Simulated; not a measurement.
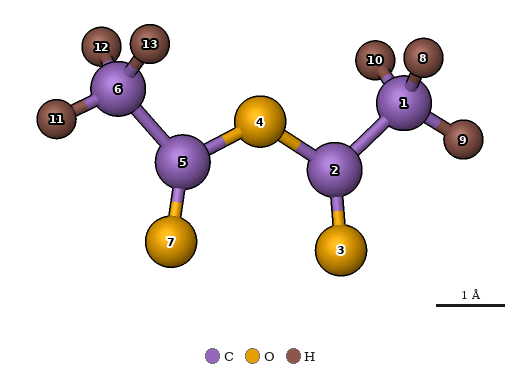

The input geometry (ball-and-stick view, seen at a tilt; atoms are numbered from 1 in the order of the input).

Geometry relaxation of C4H6O3

- system: C4H6O3, SMILES CC(=O)OC(C)=O
- method: RKS r2SCAN-D4/def2-TZVP

Figures and captions count atoms from 1; the log counts them from 0 in places.

**The input**
```yaml
crystal:
  periodic: [false, false, false]
  atoms:
    - { symbol: C, position_ang: [-2.32401821, 0.39313856, 0.90882147] }
    - { symbol: C, position_ang: [-1.22409072, 0.16953574, -0.10083911] }
    - { symbol: O, position_ang: [-1.34518057, 0.11535186, -1.2951887] }
    - { symbol: O, position_ang: [-0.01234667, 0.03694111, 0.59698619] }
    - { symbol: C, position_ang: [1.22653619, -0.1798258, -0.02834943] }
    - { symbol: C, position_ang: [2.28395152, -0.26933232, 1.04547946] }
    - { symbol: O, position_ang: [1.39693765, -0.27364618, -1.21419485] }
    - { symbol: H, position_ang: [-2.11040291, 1.29952915, 1.50989489] }
    - { symbol: H, position_ang: [-3.28887678, 0.50292569, 0.38447304] }
    - { symbol: H, position_ang: [-2.36854657, -0.45837599, 1.61689174] }
    - { symbol: H, position_ang: [3.26947166, -0.43980755, 0.57897083] }
    - { symbol: H, position_ang: [2.0450704, -1.09401455, 1.74638915] }
    - { symbol: H, position_ang: [2.30000501, 0.66452028, 1.64223533] }
basis:
  gaussian: { orbitals: def2-TZVP }
hamiltonian:
  xc: r2scan
  dispersion: d4
relax:
  f_tol: 0.004
  max_steps: 150
```

Command:
```bash
dft run input.yaml --threads 4 --pin off --max-ram 10240MiB --backend cpu --events-out ev --progress --plain --runs-dir out
```

**The program's output**
```
The last accepted step is kept in [file] (removed where the run ends without a failure and the disk answers)
Engine: dft, x86_64-unknown-linux-gnu
Functional definition: r2SCAN
  parameter k0 = 0.174
  parameter k1 = 0.065
  parameter a1 = 4.9479
  exchange = r2scan_x(k0 = k0, k1 = k1, a1 = a1)
  correlation = r2scan_c
1437 factors; their error is unknown
mean field evaluation 1: about -10372.6921 eV, gradient 8.5e1 eV
mean field evaluation 2: about -10352.9908 eV, gradient 1.3e2 eV
mean field evaluation 4: about -10386.0513 eV, gradient 8.6e0 eV
mean field evaluation 8: about -10386.1854 eV, gradient 3.5e-1 eV
mean field evaluation 16: about -10386.1489 eV, gradient 2.2e-3 eV
mean field -10386.14894054 eV, -381.6839335803 hartree, gradient 4.7e-5 eV, S^2 0.000000; 0 other end points of the search recorded, 0 dependent functions left out
the calculation of the forces begins
reference -10386.14895254 eV, -381.6839340212 hartree; 27, 27 occupied and 226, 226 virtual orbitals, 1437 factors
relax step   1: F+E_penalty+E_count = -10386.21413475 eV  Δ(F+E_penalty+E_count) = +0.000e0 eV  max|allowed force component| = 1.030e0 eV/Å  Δτ_max = 0.0000 Å  (31 SCF iters, accepted)
these checks for a lower state are left out or cut short: starts, cluster_reference, orbital_swaps, neighbouring_geometries, increment
1437 factors; their error is unknown
mean field -10386.19096890 eV, -381.6854780940 hartree, gradient 1.3e-5 eV, S^2 0.000000; 0 other end points of the search recorded, 0 dependent functions left out
[... from here on the field's lines of each further geometry are left out, up to the last ...]
relax step   2: F+E_penalty+E_count = -10386.25640416 eV  Δ(F+E_penalty+E_count) = -4.227e-2 eV  max|allowed force component| = 1.730e-1 eV/Å  Δτ_max = 0.0220 Å  (36 SCF iters, accepted)
relax step   3: F+E_penalty+E_count = -10386.25901185 eV  Δ(F+E_penalty+E_count) = -2.608e-3 eV  max|allowed force component| = 1.227e-1 eV/Å  Δτ_max = 0.0118 Å  (36 SCF iters, accepted)
relax step   4: F+E_penalty+E_count = -10386.25914123 eV  Δ(F+E_penalty+E_count) = -1.294e-4 eV  max|allowed force component| = 8.342e-2 eV/Å  Δτ_max = 0.0122 Å  (36 SCF iters, accepted)
relax step   5: F+E_penalty+E_count = -10386.25939210 eV  Δ(F+E_penalty+E_count) = -2.509e-4 eV  max|allowed force component| = 9.769e-4 eV/Å  Δτ_max = 0.0050 Å  (35 SCF iters, accepted)
relax step   6: F+E_penalty+E_count = -10386.25949740 eV  Δ(F+E_penalty+E_count) = -1.053e-4 eV  max|allowed force component| = 1.084e-2 eV/Å  Δτ_max = 0.0214 Å  (35 SCF iters, accepted)
relax step   7: F+E_penalty+E_count = -10386.25952312 eV  Δ(F+E_penalty+E_count) = -2.573e-5 eV  max|allowed force component| = 5.048e-3 eV/Å  Δτ_max = 0.0023 Å  (37 SCF iters, accepted)
relax step   8: F+E_penalty+E_count = -10386.25963046 eV  Δ(F+E_penalty+E_count) = -1.073e-4 eV  max|allowed force component| = 2.329e-2 eV/Å  Δτ_max = 0.0123 Å  (35 SCF iters, accepted)
relax step   9: F+E_penalty+E_count = -10386.25969486 eV  Δ(F+E_penalty+E_count) = -6.440e-5 eV  max|allowed force component| = 2.549e-1 eV/Å  Δτ_max = 0.1992 Å  (41 SCF iters, accepted)
relax step  10: F+E_penalty+E_count = -10386.26178756 eV  Δ(F+E_penalty+E_count) = -2.093e-3 eV  max|allowed force component| = 3.507e-1 eV/Å  Δτ_max = 0.0607 Å  (33 SCF iters, accepted)
relax step  11: F+E_penalty+E_count = -10386.27844824 eV  Δ(F+E_penalty+E_count) = -1.666e-2 eV  max|allowed force component| = 3.859e-1 eV/Å  Δτ_max = 0.2000 Å  (39 SCF iters, accepted)
relax step  12: F+E_penalty+E_count = -10386.26129646 eV  Δ(F+E_penalty+E_count) = +1.715e-2 eV  max|allowed force component| = 1.438e0 eV/Å  Δτ_max = 0.1965 Å  (41 SCF iters, rejected (line search))
relax step  13: F+E_penalty+E_count = -10386.28971008 eV  Δ(F+E_penalty+E_count) = -1.126e-2 eV  max|allowed force component| = 2.394e-1 eV/Å  Δτ_max = 0.0982 Å  (34 SCF iters, accepted)
relax step  14: F+E_penalty+E_count = -10386.29800169 eV  Δ(F+E_penalty+E_count) = -8.292e-3 eV  max|allowed force component| = 1.915e-1 eV/Å  Δτ_max = 0.0972 Å  (32 SCF iters, accepted)
relax step  15: F+E_penalty+E_count = -10386.30094874 eV  Δ(F+E_penalty+E_count) = -2.947e-3 eV  max|allowed force component| = 4.450e-1 eV/Å  Δτ_max = 0.1449 Å  (32 SCF iters, accepted)
relax step  16: F+E_penalty+E_count = -10386.31386668 eV  Δ(F+E_penalty+E_count) = -1.292e-2 eV  max|allowed force component| = 1.130e-1 eV/Å  Δτ_max = 0.0892 Å  (33 SCF iters, accepted)
relax step  17: F+E_penalty+E_count = -10386.31569267 eV  Δ(F+E_penalty+E_count) = -1.826e-3 eV  max|allowed force component| = 3.917e-2 eV/Å  Δτ_max = 0.0459 Å  (34 SCF iters, accepted)
relax step  18: F+E_penalty+E_count = -10386.31621598 eV  Δ(F+E_penalty+E_count) = -5.233e-4 eV  max|allowed force component| = 1.168e-1 eV/Å  Δτ_max = 0.1002 Å  (33 SCF iters, accepted)
relax step  19: F+E_penalty+E_count = -10386.31727921 eV  Δ(F+E_penalty+E_count) = -1.063e-3 eV  max|allowed force component| = 4.832e-2 eV/Å  Δτ_max = 0.0217 Å  (36 SCF iters, accepted)
relax step  20: F+E_penalty+E_count = -10386.31792605 eV  Δ(F+E_penalty+E_count) = -6.468e-4 eV  max|allowed force component| = 1.358e-2 eV/Å  Δτ_max = 0.0267 Å  (35 SCF iters, accepted)
relax step  21: F+E_penalty+E_count = -10386.31804665 eV  Δ(F+E_penalty+E_count) = -1.206e-4 eV  max|allowed force component| = 6.974e-2 eV/Å  Δτ_max = 0.0658 Å  (34 SCF iters, accepted)
relax step  22: F+E_penalty+E_count = -10386.31710341 eV  Δ(F+E_penalty+E_count) = +9.432e-4 eV  max|allowed force component| = 1.915e-1 eV/Å  Δτ_max = 0.0273 Å  (34 SCF iters, rejected (line search))
relax step  23: F+E_penalty+E_count = -10386.31833421 eV  Δ(F+E_penalty+E_count) = -2.876e-4 eV  max|allowed force component| = 9.356e-2 eV/Å  Δτ_max = 0.0136 Å  (36 SCF iters, accepted)
relax step  24: F+E_penalty+E_count = -10386.31854598 eV  Δ(F+E_penalty+E_count) = -2.118e-4 eV  max|allowed force component| = 2.235e-2 eV/Å  Δτ_max = 0.0038 Å  (36 SCF iters, accepted)
relax step  25: F+E_penalty+E_count = -10386.31856990 eV  Δ(F+E_penalty+E_count) = -2.392e-5 eV  max|allowed force component| = 1.484e-2 eV/Å  Δτ_max = 0.0038 Å  (36 SCF iters, accepted)
relax step  26: F+E_penalty+E_count = -10386.31857957 eV  Δ(F+E_penalty+E_count) = -9.668e-6 eV  max|allowed force component| = 7.462e-3 eV/Å  Δτ_max = 0.0028 Å  (37 SCF iters, accepted)
the calculation of the forces begins
reference -10386.25246268 eV, -381.6877379488 hartree; 27, 27 occupied and 226, 226 virtual orbitals, 1437 factors
relax step  27: F+E_penalty+E_count = -10386.31858268 eV  Δ(F+E_penalty+E_count) = -3.108e-6 eV  max|allowed force component| = 3.502e-3 eV/Å  Δτ_max = 0.0015 Å  (37 SCF iters, accepted)
1437 factors; their error is unknown
mean field evaluation 224: about -10386.2525 eV, gradient 1.3e-2 eV
```

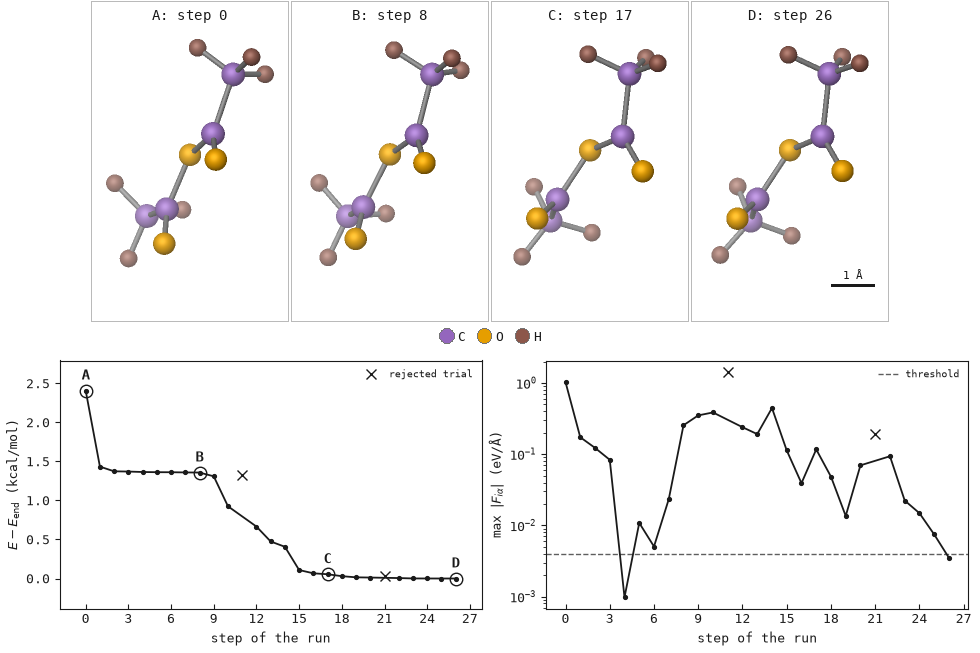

Frames of the relaxation (ball-and-stick view, seen at an oblique angle) above the curves, on which the letters mark them (the first geometry is step 0 here and step 1 in the log).

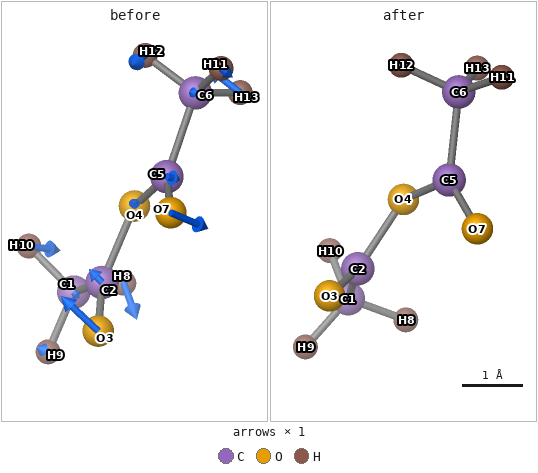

Before (left) and after (right) the relaxation, at one scale (ball-and-stick view, seen at an oblique angle). The blue arrows give the displacements, at true length. The largest moves after the best rigid fit, 0.88 Å, are those of O3 and O7. By element the largest moves are O 0.88 Å, H 0.75 Å, C 0.32 Å. Among the contacts that change: C1–H10 1.108 → 1.091 Å, C1–H9 1.104 → 1.087 Å, C1–C2 1.510 → 1.494 Å, C2–O3 1.202 → 1.192 Å. Among the angles that change: C2–O4–C5 123.7° → 119.8°, O3–C2–O4 125.2° → 122.8°. The energy falls by 2.41 kcal/mol in 26 geometry steps. The largest force component goes from 1 to 0.0035 eV/Å. The line search rejected the trial steps at points 11, 21 (counted from 0) and went back. (Atoms are counted from 1 in the order of the input.)

```
mean field -10386.25245058 eV, -381.6877375042 hartree, gradient 1.1e-5 eV, S^2 0.000000; 1 other end points of the search recorded, 0 dependent functions left out
the calculation of the forces begins
reference -10386.25246268 eV, -381.6877379488 hartree; 27, 27 occupied and 226, 226 virtual orbitals, 1437 factors
Total energy: -10386.31859477 eV, -381.6901682584 hartree
Atom 0 at    -2.334942     0.514378     0.820915 Å, force    -0.001034     0.000418    -0.000038 eV/Å
Atom 1 at    -1.204964    -0.104143     0.063436 Å, force     0.000489    -0.002235    -0.002014 eV/Å
Atom 2 at    -1.264561    -0.691749    -0.971776 Å, force    -0.000329     0.001823     0.002573 eV/Å
Atom 3 at    -0.016131     0.048314     0.780583 Å, force    -0.000148     0.001068     0.000628 eV/Å
Atom 4 at     1.201351     0.113802     0.099395 Å, force    -0.000339    -0.000801    -0.003456 eV/Å
Atom 5 at     2.298274    -0.400433     0.974371 Å, force     0.001002     0.000054     0.000143 eV/Å
Atom 6 at     1.304437     0.566333    -0.998395 Å, force     0.000304    -0.000426     0.003502 eV/Å
Atom 7 at    -2.202775     1.599323     0.832782 Å, force    -0.000152    -0.000580    -0.000301 eV/Å
Atom 8 at    -3.278778     0.260674     0.345103 Å, force     0.000288     0.000045     0.000120 eV/Å
Atom 9 at    -2.322894     0.177090     1.858677 Å, force     0.000034     0.000245    -0.000502 eV/Å
Atom 10 at     3.261328    -0.203560     0.510314 Å, force    -0.000093    -0.000023     0.000058 eV/Å
Atom 11 at     2.165122    -1.476126     1.115408 Å, force    -0.000094     0.000575    -0.000380 eV/Å
Atom 12 at     2.243044     0.063035     1.960758 Å, force     0.000072    -0.000162    -0.000334 eV/Å
Dipole moment:    -0.016622     0.051239     0.806275 e Å
```

**Trajectory as extended XYZ (Å, eV, eV/Å), 8 of the 27 frames kept, from step=1 to step=27**
```
13
Properties=species:S:1:pos:R:3:forces:R:3 step=1 energy=-10386.21414
C    -2.3240    0.3931    0.9088   -0.1729   0.0270   0.1633
C    -1.2241    0.1695   -0.1008   -0.0903  -0.0004  -0.6922
O    -1.3452    0.1154   -1.2952    0.1075   0.0364   1.0305
O    -0.0123    0.0369    0.5970    0.0017  -0.0188  -0.1491
C     1.2265   -0.1798   -0.0283    0.1240  -0.0496  -0.6846
C     2.2840   -0.2693    1.0455    0.1643  -0.0167   0.1731
O     1.3969   -0.2736   -1.2142   -0.1518   0.0787   1.0224
H    -2.1104    1.2995    1.5099   -0.0776  -0.4215  -0.3074
H    -3.2889    0.5029    0.3845    0.4905  -0.0582   0.2419
H    -2.3685   -0.4584    1.6169    0.0369   0.3867  -0.3530
H     3.2695   -0.4398    0.5790   -0.5001   0.0851   0.2124
H     2.0451   -1.0940    1.7464    0.0931   0.3794  -0.3520
H     2.3000    0.6645    1.6422   -0.0253  -0.4281  -0.3054
13
Properties=species:S:1:pos:R:3:forces:R:3 step=5 energy=-10386.25939
C    -2.3127    0.3915    0.9063    0.0001   0.0000  -0.0003
C    -1.2165    0.1702   -0.0922   -0.0008  -0.0010   0.0005
O    -1.3318    0.1129   -1.2755    0.0002  -0.0002  -0.0006
O    -0.0125    0.0386    0.6087    0.0006   0.0000  -0.0009
C     1.2190   -0.1772   -0.0201    0.0004   0.0008   0.0004
C     2.2727   -0.2684    1.0423   -0.0002  -0.0004  -0.0002
O     1.3827   -0.2691   -1.1955   -0.0002   0.0004  -0.0003
H    -2.1025    1.2868    1.4949    0.0002   0.0002   0.0002
H    -3.2604    0.4967    0.3846   -0.0003   0.0002   0.0000
H    -2.3544   -0.4487    1.6025   -0.0003   0.0002   0.0005
H     3.2407   -0.4364    0.5773    0.0001  -0.0001   0.0001
H     2.0359   -1.0829    1.7299    0.0001  -0.0001   0.0003
H     2.2884    0.6528    1.6283    0.0000   0.0000   0.0002
13
Properties=species:S:1:pos:R:3:forces:R:3 step=8 energy=-10386.25963
C    -2.3122    0.3957    0.9058   -0.0015  -0.0017   0.0012
C    -1.2184    0.1567   -0.0911    0.0055   0.0233   0.0129
O    -1.3364    0.0776   -1.2726   -0.0049  -0.0158  -0.0197
O    -0.0125    0.0385    0.6089   -0.0007  -0.0004   0.0069
C     1.2208   -0.1639   -0.0206   -0.0059  -0.0195   0.0151
C     2.2721   -0.2727    1.0423    0.0015   0.0013   0.0010
O     1.3874   -0.2334   -1.1969    0.0056   0.0122  -0.0215
H    -2.0994    1.3002    1.4792    0.0003   0.0022   0.0010
H    -3.2610    0.4936    0.3846    0.0003  -0.0010  -0.0007
H    -2.3536   -0.4327    1.6158   -0.0001  -0.0019   0.0017
H     3.2412   -0.4330    0.5769   -0.0001   0.0009  -0.0008
H     2.0338   -1.0982    1.7160   -0.0005  -0.0017   0.0010
H     2.2866    0.6387    1.6433    0.0004   0.0022   0.0019
13
Properties=species:S:1:pos:R:3:forces:R:3 step=12 energy=-10386.26130 accepted=F
C    -2.3222    0.4715    0.8756    0.0905  -0.0318  -0.0634
C    -1.2223   -0.0144   -0.0347   -0.3077  -0.3322  -0.9286
O    -1.3473   -0.4422   -1.1577    0.2393   0.5040   1.3839
O    -0.0142    0.0364    0.6653    0.0187  -0.0142  -0.3053
C     1.2223    0.0097    0.0135    0.3323   0.2121  -0.9391
C     2.2839   -0.3504    1.0225   -0.0872   0.0250  -0.0772
O     1.3927    0.2963   -1.1478   -0.2965  -0.3337   1.4375
H    -2.1276    1.5013    1.2081    0.0175  -0.2488  -0.1085
H    -3.2683    0.4208    0.3382    0.0376   0.0034   0.0791
H    -2.3603   -0.1598    1.7755    0.0164   0.1419  -0.2166
H     3.2520   -0.3577    0.5232   -0.0417   0.0054   0.0795
H     2.0798   -1.3328    1.4726   -0.0166   0.2380  -0.1446
H     2.2801    0.3884    1.8374   -0.0026  -0.1690  -0.1967
13
Properties=species:S:1:pos:R:3:forces:R:3 step=16 energy=-10386.31387
C    -2.3345    0.4931    0.8348    0.0226  -0.0037  -0.0014
C    -1.2076   -0.0779    0.0304   -0.1130   0.0184   0.0438
O    -1.2824   -0.6199   -1.0278    0.0111  -0.0144  -0.0263
O    -0.0154    0.0454    0.7441   -0.0002   0.0053   0.0344
C     1.2053    0.0841    0.0704    0.1087  -0.0254   0.0515
C     2.2973   -0.3779    0.9854   -0.0257   0.0099  -0.0004
O     1.3243    0.4894   -1.0434   -0.0079   0.0168  -0.0324
H    -2.1432    1.5476    1.0467    0.0038  -0.0172  -0.0131
H    -3.2678    0.3787    0.2889    0.0134  -0.0047   0.0019
H    -2.3968   -0.0219    1.7969    0.0123   0.0132  -0.0218
H     3.2524   -0.3293    0.4682   -0.0099   0.0054  -0.0014
H     2.0960   -1.3982    1.3197   -0.0050   0.0123  -0.0152
H     2.3208    0.2537    1.8772   -0.0104  -0.0157  -0.0197
13
Properties=species:S:1:pos:R:3:forces:R:3 step=20 energy=-10386.31793
C    -2.3349    0.5075    0.8231    0.0038  -0.0071  -0.0052
C    -1.2053   -0.1004    0.0559   -0.0045   0.0057   0.0120
O    -1.2668   -0.6816   -0.9826   -0.0025  -0.0032  -0.0136
O    -0.0159    0.0484    0.7723    0.0018   0.0005   0.0069
C     1.2023    0.1096    0.0923    0.0016  -0.0043   0.0098
C     2.2980   -0.3939    0.9754   -0.0033   0.0073  -0.0049
O     1.3077    0.5561   -1.0075    0.0032   0.0007  -0.0115
H    -2.1758    1.5852    0.9062   -0.0021   0.0033  -0.0033
H    -3.2740    0.3042    0.3151   -0.0025  -0.0001   0.0032
H    -2.3538    0.1059    1.8380   -0.0012   0.0028   0.0028
H     3.2578   -0.2525    0.4854    0.0021   0.0007   0.0031
H     2.1339   -1.4532    1.1862    0.0011  -0.0035  -0.0033
H     2.2754    0.1317    1.9319    0.0024  -0.0028   0.0041
13
Properties=species:S:1:pos:R:3:forces:R:3 step=23 energy=-10386.31833
C    -2.3360    0.5146    0.8211    0.0146  -0.0020   0.0005
C    -1.2063   -0.1038    0.0627   -0.0162  -0.0266  -0.0566
O    -1.2686   -0.6924   -0.9721   -0.0006   0.0100   0.0079
O    -0.0165    0.0468    0.7758    0.0032   0.0064   0.0936
C     1.2018    0.1126    0.0995    0.0127   0.0078  -0.0640
C     2.2996   -0.4000    0.9750   -0.0152   0.0061   0.0015
O     1.3067    0.5656   -0.9982    0.0059  -0.0032   0.0062
H    -2.2014    1.5988    0.8393    0.0030   0.0111   0.0002
H    -3.2796    0.2658    0.3427   -0.0011  -0.0040  -0.0046
H    -2.3269    0.1716    1.8568    0.0008  -0.0022   0.0101
H     3.2619   -0.2055    0.5090    0.0023   0.0038  -0.0066
H     2.1668   -1.4747    1.1209   -0.0064  -0.0117   0.0004
H     2.2469    0.0676    1.9592   -0.0029   0.0045   0.0116
13
Properties=species:S:1:pos:R:3:forces:R:3 step=27 energy=-10386.31858
C    -2.3349    0.5144    0.8209   -0.0010   0.0004   0.0000
C    -1.2050   -0.1041    0.0634    0.0005  -0.0022  -0.0020
O    -1.2646   -0.6917   -0.9718   -0.0003   0.0018   0.0026
O    -0.0161    0.0483    0.7806   -0.0001   0.0011   0.0006
C     1.2014    0.1138    0.0994   -0.0003  -0.0008  -0.0035
C     2.2983   -0.4004    0.9744    0.0010   0.0001   0.0001
O     1.3044    0.5663   -0.9984    0.0003  -0.0004   0.0035
H    -2.2028    1.5993    0.8328   -0.0002  -0.0006  -0.0003
H    -3.2788    0.2607    0.3451    0.0003   0.0000   0.0001
H    -2.3229    0.1771    1.8587    0.0000   0.0002  -0.0005
H     3.2613   -0.2036    0.5103   -0.0001   0.0000   0.0001
H     2.1651   -1.4761    1.1154   -0.0001   0.0006  -0.0004
H     2.2430    0.0630    1.9608    0.0001  -0.0002  -0.0003
```

**Summary**

- outcome: converged
- total energy: −10386.3186 eV
- mean-field energy: −10386.2525 eV
- SCF solution under orbital rotations: stable
- largest force (length of the vector) at the end: 0.004 eV/Å
- hardware: 4 threads of Intel Xeon @ 2.50GHz (Skylake/Cascade Lake), 189 GiB of memory available, shared host
- wall time: 4.1 min (CPU time 15 min)
- peak memory: 0.39 GiB
